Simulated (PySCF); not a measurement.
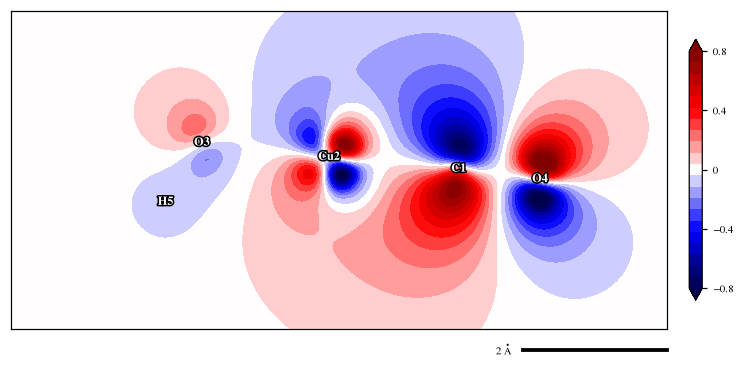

The picture shows: CHCuO₂ (SMILES O=[C+][Cu-][OH]). The LUMO on the molecular plane (values in Å⁻³ᐟ²; the overall sign is arbitrary).

Geometry: B3LYP-D3(BJ)/def2-SVP.

The calculation used Gaussian-basis quantum chemistry of an isolated molecule with PySCF, energy and nuclear gradient, functional PBE0 in PySCF 2.14.0.

```tsv
atom	x (Å)	y (Å)	z (Å)
C	-0.2237	-1.4566	0.4221
Cu	0.7668	-0.0208	-0.0126
O	1.7169	1.3983	-0.4693
O	-0.8227	-2.3726	0.7259
H	2.5063	1.5569	0.0629
```

### What is the character of this orbital?

It lies mainly on C1 (about 50 %), Cu2 (about 25 %) and O4 (about 25 %); it is symmetric in the molecular plane (an in-plane orbital: σ, lone-pair or in-plane π type). Its energy is −2.35 eV.

The PySCF run behind this (5 atoms in its input) took 19 s of wall time on 2 threads of Arm Neoverse V1. The host was shared with other jobs.
